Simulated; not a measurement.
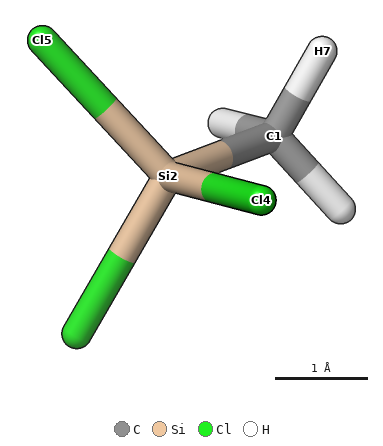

The starting structure (stick view, seen at a tilt; atoms are numbered from 1 in the order of the input). Bond lengths as drawn: Cl–Si 2.04 Å, C–H 1.09 Å and C–Si 1.84 Å.

Run report: CH3Cl3Si, geometry relaxation

The run: geometry relaxation of CH3Cl3Si, SMILES C[Si](Cl)(Cl)Cl. Method and program: HF/LANL2DZ, RHF, core potentials LANL2DZ.

Figures and captions count atoms from 1; the log counts them from 0 in places.

Input file
```yaml
crystal:
  periodic: [false, false, false]
  atoms:
    - {symbol: C, position_ang: [-0.728900, -0.279600, 0.686100]}
    - {symbol: Si, position_ang: [0.568900, 0.197900, -0.528700]}
    - {symbol: Cl, position_ang: [2.360400, -0.640000, -0.033600]}
    - {symbol: Cl, position_ang: [0.065900, -0.429500, -2.402200]}
    - {symbol: Cl, position_ang: [0.801200, 2.223000, -0.573800]}
    - {symbol: H, position_ang: [-0.448228, 0.061025, 1.684751]}
    - {symbol: H, position_ang: [-1.682679, 0.175144, 0.410911]}
    - {symbol: H, position_ang: [-0.844372, -1.365246, 0.700797]}
basis:
  gaussian:
    orbitals: LANL2DZ.json
hamiltonian:
  xc: hf
relax: {}
```

Machine: 1 thread of Arm Neoverse V2, 24 GiB of memory available, shared host.

Command:
```bash
dft run run.yaml --threads 1 --pin off --max-ram 2610MiB --events-out events.jsonl --progress --plain --runs-dir runs
```

What the program printed
```
The last accepted step is kept in runs//last_step.txt (removed where the run ends without a failure and the disk answers)
Functional definition: HF
  name "HF"
  exchange = exact_x
  correlation = 0
747 factors; integrals over basis functions are off by at most 3.1e-4 eV
mean field evaluation 1: about -2381.1066 eV, gradient 2.3e1 eV
mean field evaluation 2: about -2381.1099 eV, gradient 2.3e1 eV
mean field evaluation 4: about -2382.9821 eV, gradient 1.4e0 eV
mean field evaluation 8: about -2382.9910 eV, gradient 3.7e-5 eV
mean field -2382.99103948 eV, -87.5733054517 hartree, gradient 7.6e-5 eV, S^2 0.000000; 0 other end points of the search recorded, 0 dependent functions left out
the calculation of the forces begins
reference -2382.99103948 eV, -87.5733054517 hartree; 17, 17 occupied and 30, 30 virtual orbitals, 747 factors
relax step   1: F+E_penalty+E_count = -2382.99103948 eV  Δ(F+E_penalty+E_count) = +0.000e0 eV  max|allowed force component| = 2.115e0 eV/Å  Δτ_max = 0.0000 Å  (21 SCF iters, accepted)
these checks for a lower state are left out or cut short: starts, cluster_reference, orbital_swaps, neighbouring_geometries, increment
747 factors; integrals over basis functions are off by at most 3.1e-4 eV
mean field evaluation 16: about -2383.2669 eV, gradient 1.2e-5 eV
mean field -2383.26692528 eV, -87.5834440676 hartree, gradient 1.2e-5 eV, S^2 0.000000; 0 other end points of the search recorded, 0 dependent functions left out
the calculation of the forces begins
reference -2383.26692528 eV, -87.5834440676 hartree; 17, 17 occupied and 30, 30 virtual orbitals, 747 factors
relax step   2: F+E_penalty+E_count = -2383.26692528 eV  Δ(F+E_penalty+E_count) = -2.759e-1 eV  max|allowed force component| = 4.227e-1 eV/Å  Δτ_max = 0.1233 Å  (28 SCF iters, accepted)
these checks for a lower state are left out or cut short: starts, cluster_reference, orbital_swaps, neighbouring_geometries, increment
747 factors; integrals over basis functions are off by at most 3.2e-4 eV
mean field -2383.24949884 eV, -87.5828036578 hartree, gradient 1.8e-5 eV, S^2 0.000000; 0 other end points of the search recorded, 0 dependent functions left out
the calculation of the forces begins
reference -2383.24949884 eV, -87.5828036578 hartree; 17, 17 occupied and 30, 30 virtual orbitals, 747 factors
relax step   3: F+E_penalty+E_count = -2383.24949884 eV  Δ(F+E_penalty+E_count) = +1.743e-2 eV  max|allowed force component| = 1.166e0 eV/Å  Δτ_max = 0.0549 Å  (22 SCF iters, rejected (line search))
these checks for a lower state are left out or cut short: starts, cluster_reference, orbital_swaps, neighbouring_geometries, increment
747 factors; integrals over basis functions are off by at most 3.1e-4 eV
mean field -2383.28670228 eV, -87.5841708592 hartree, gradient 1.1e-5 eV, S^2 0.000000; 0 other end points of the search recorded, 0 dependent functions left out
the calculation of the forces begins
reference -2383.28670228 eV, -87.5841708592 hartree; 17, 17 occupied and 30, 30 virtual orbitals, 747 factors
relax step   4: F+E_penalty+E_count = -2383.28670228 eV  Δ(F+E_penalty+E_count) = -1.978e-2 eV  max|allowed force component| = 8.800e-2 eV/Å  Δτ_max = 0.0274 Å  (23 SCF iters, accepted)
these checks for a lower state are left out or cut short: starts, cluster_reference, orbital_swaps, neighbouring_geometries, increment
747 factors; integrals over basis functions are off by at most 3.1e-4 eV
mean field evaluation 32: about -2383.2834 eV, gradient 6.1e-1 eV
mean field -2383.28773501 eV, -87.5842088110 hartree, gradient 1.3e-5 eV, S^2 0.000000; 0 other end points of the search recorded, 0 dependent functions left out
the calculation of the forces begins
reference -2383.28773501 eV, -87.5842088110 hartree; 17, 17 occupied and 30, 30 virtual orbitals, 747 factors
relax step   5: F+E_penalty+E_count = -2383.28773501 eV  Δ(F+E_penalty+E_count) = -1.033e-3 eV  max|allowed force component| = 2.145e-2 eV/Å  Δτ_max = 0.0101 Å  (23 SCF iters, accepted)
these checks for a lower state are left out or cut short: starts, cluster_reference, orbital_swaps, neighbouring_geometries, increment
747 factors; integrals over basis functions are off by at most 3.1e-4 eV
mean field -2383.28775762 eV, -87.5842096422 hartree, gradient 6.0e-5 eV, S^2 0.000000; 0 other end points of the search recorded, 0 dependent functions left out
the calculation of the forces begins
reference -2383.28775762 eV, -87.5842096422 hartree; 17, 17 occupied and 30, 30 virtual orbitals, 747 factors
relax step   6: F+E_penalty+E_count = -2383.28775762 eV  Δ(F+E_penalty+E_count) = -2.262e-5 eV  max|allowed force component| = 1.432e-3 eV/Å  Δτ_max = 0.0010 Å  (16 SCF iters, accepted)
```

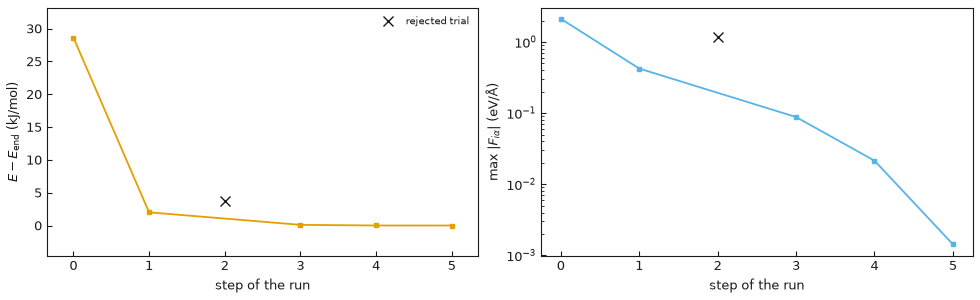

Progress of the relaxation, step by step (the first geometry is step 0 here and step 1 in the log).

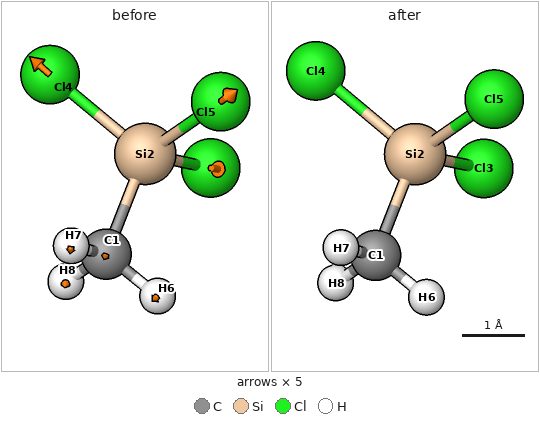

Before (left) and after (right) the relaxation, at one scale (ball-and-stick view, seen at an oblique angle). The orange arrows give the displacements, magnified 5 times. Over 5 geometry steps the energy falls by 28.6 kJ/mol. Largest force component: 2.1 eV/Å at the start, 0.0014 eV/Å at the end. The line search rejected the trial step at point 2 (counted from 0) and went back. The largest moves after the best rigid fit, 0.095 Å, are those of Cl3, Cl4 and Cl5. By element the largest moves are Cl 0.095 Å, H 0.029 Å, C 0.023 Å, Si 0.005 Å. Among the contacts that change: Si2–Cl3 2.039 → 2.135 Å, C1–Si2 1.841 → 1.859 Å, C1–H6 1.092 → 1.082 Å. (Atoms are counted from 1 in the order of the input.)

```
747 factors; integrals over basis functions are off by at most 3.1e-4 eV
mean field -2383.28775762 eV, -87.5842096422 hartree, gradient 6.0e-5 eV, S^2 0.000000; 1 other end points of the search recorded, 0 dependent functions left out
the calculation of the forces begins
reference -2383.28775762 eV, -87.5842096422 hartree; 17, 17 occupied and 30, 30 virtual orbitals, 747 factors
Total energy: -2383.28775762 eV, -87.5842096422 hartree
Atom 0 at    -0.744921    -0.285528     0.701097 Å, force     0.001432     0.000545    -0.001340 eV/Å
Atom 1 at     0.565461     0.196687    -0.525473 Å, force    -0.000309    -0.000129     0.000298 eV/Å
Atom 2 at     2.444477    -0.677875    -0.012758 Å, force    -0.000776     0.000146     0.000096 eV/Å
Atom 3 at     0.044603    -0.457447    -2.489971 Å, force    -0.000120     0.000098     0.000795 eV/Å
Atom 4 at     0.813904     2.316594    -0.577524 Å, force    -0.000336    -0.000716     0.000268 eV/Å
Atom 5 at    -0.473245     0.049513     1.693655 Å, force     0.000452     0.000365     0.000546 eV/Å
Atom 6 at    -1.693549     0.161728     0.434083 Å, force    -0.000516     0.000433    -0.000443 eV/Å
Atom 7 at    -0.864510    -1.360948     0.721150 Å, force     0.000173    -0.000743    -0.000220 eV/Å
Dipole moment:    -0.548917    -0.201994     0.513805 e Å
```

Trajectory as extended XYZ (Å, eV, eV/Å), 6 frames, from step=1 to step=6
```
8
Properties=species:S:1:pos:R:3:forces:R:3 step=1 energy=-2382.99104
C    -0.7289   -0.2796    0.6861   -0.3816  -0.1410   0.3556
Si    0.5689    0.1979   -0.5287   -1.1342  -0.4149   1.0618
Cl    2.3604   -0.6400   -0.0336    1.8493  -0.8944   0.5538
Cl    0.0659   -0.4295   -2.4022   -0.5644  -0.6731  -1.9380
Cl    0.8012    2.2230   -0.5738    0.2091   2.1154  -0.0145
H    -0.4482    0.0610    1.6848   -0.1872  -0.1532  -0.2749
H    -1.6827    0.1751    0.4109    0.2549  -0.1949   0.1799
H    -0.8444   -1.3652    0.7008   -0.0459   0.3562   0.0763
8
Properties=species:S:1:pos:R:3:forces:R:3 step=2 energy=-2383.26692
C    -0.7348   -0.2818    0.6917   -0.2129  -0.0783   0.1988
Si    0.5721    0.1992   -0.5317    0.1740   0.0630  -0.1629
Cl    2.4575   -0.6995    0.0136   -0.3255   0.2131  -0.1783
Cl    0.0170   -0.4755   -2.5056    0.1847   0.1664   0.3485
Cl    0.7993    2.3455   -0.5609    0.0211  -0.4227  -0.0581
H    -0.4694    0.0505    1.6892    0.0260  -0.0020  -0.0863
H    -1.6888    0.1630    0.4307    0.0869  -0.0078  -0.0237
H    -0.8606   -1.3587    0.7173    0.0457   0.0684  -0.0381
8
Properties=species:S:1:pos:R:3:forces:R:3 step=3 energy=-2383.24950 accepted=F
C    -0.7736   -0.2960    0.7279    1.1662   0.4273  -1.0882
Si    0.5582    0.1939   -0.5187   -0.1906  -0.0671   0.1775
Cl    2.4456   -0.6720   -0.0217   -0.0045  -0.0302   0.0452
Cl    0.0541   -0.4524   -2.4902   -0.0477  -0.0262   0.0005
Cl    0.8206    2.3119   -0.5845   -0.0337   0.0236   0.0349
H    -0.4660    0.0526    1.6893   -0.0874   0.0590   0.5653
H    -1.6887    0.1652    0.4274   -0.5621   0.1034   0.0759
H    -0.8580   -1.3605    0.7147   -0.2403  -0.4898   0.1889
8
Properties=species:S:1:pos:R:3:forces:R:3 step=4 energy=-2383.28670
C    -0.7438   -0.2851    0.7000    0.0394   0.0147  -0.0369
Si    0.5675    0.1975   -0.5274   -0.0021  -0.0011   0.0020
Cl    2.4462   -0.6833   -0.0054   -0.0637   0.0472  -0.0429
Cl    0.0369   -0.4622   -2.4924    0.0446   0.0374   0.0690
Cl    0.8092    2.3229   -0.5725    0.0098  -0.0880  -0.0173
H    -0.4705    0.0505    1.6917   -0.0076  -0.0020   0.0112
H    -1.6913    0.1630    0.4316   -0.0117  -0.0017   0.0071
H    -0.8621   -1.3604    0.7186   -0.0087  -0.0065   0.0079
8
Properties=species:S:1:pos:R:3:forces:R:3 step=5 energy=-2383.28773
C    -0.7452   -0.2856    0.7013   -0.0090  -0.0034   0.0084
Si    0.5648    0.1964   -0.5248    0.0214   0.0080  -0.0201
Cl    2.4450   -0.6775   -0.0135   -0.0088   0.0011   0.0019
Cl    0.0454   -0.4571   -2.4904   -0.0021   0.0005   0.0088
Cl    0.8146    2.3166   -0.5782   -0.0042  -0.0072   0.0035
H    -0.4735    0.0494    1.6940   -0.0009  -0.0011  -0.0033
H    -1.6939    0.1617    0.4344    0.0031  -0.0015   0.0008
H    -0.8648   -1.3612    0.7214    0.0004   0.0035   0.0000
8
Properties=species:S:1:pos:R:3:forces:R:3 step=6 energy=-2383.28776
C    -0.7449   -0.2855    0.7011    0.0014   0.0005  -0.0013
Si    0.5655    0.1967   -0.5255   -0.0003  -0.0001   0.0003
Cl    2.4445   -0.6779   -0.0128   -0.0008   0.0001   0.0001
Cl    0.0446   -0.4574   -2.4900   -0.0001   0.0001   0.0008
Cl    0.8139    2.3166   -0.5775   -0.0003  -0.0007   0.0003
H    -0.4732    0.0495    1.6937    0.0005   0.0004   0.0005
H    -1.6935    0.1617    0.4341   -0.0005   0.0004  -0.0004
H    -0.8645   -1.3609    0.7211    0.0002  -0.0007  -0.0002
```

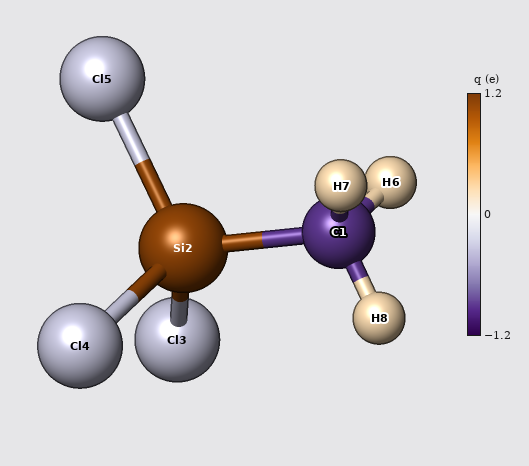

Mulliken charges, as the colour of each atom (ball-and-stick view, seen at a tilt; atoms are numbered from 1 in the order of the input). By element: C −0.91, Si +1.11, Cl −0.32 and H +0.25 e.

Results in brief

```json
{"quantity": "outcome", "value": "converged"}
{"quantity": "total energy", "value": "−87.584210 hartree"}
{"quantity": "basis functions", "value": "47"}
{"quantity": "largest force", "value": "0.002 eV/Å"}
{"quantity": "SCF solution under orbital rotations", "value": "stable"}
{"quantity": "dipole moment", "value": "3.74 D"}
{"quantity": "wall time", "value": "5.1 s"}
{"quantity": "peak memory", "value": "0.11 GiB"}
```
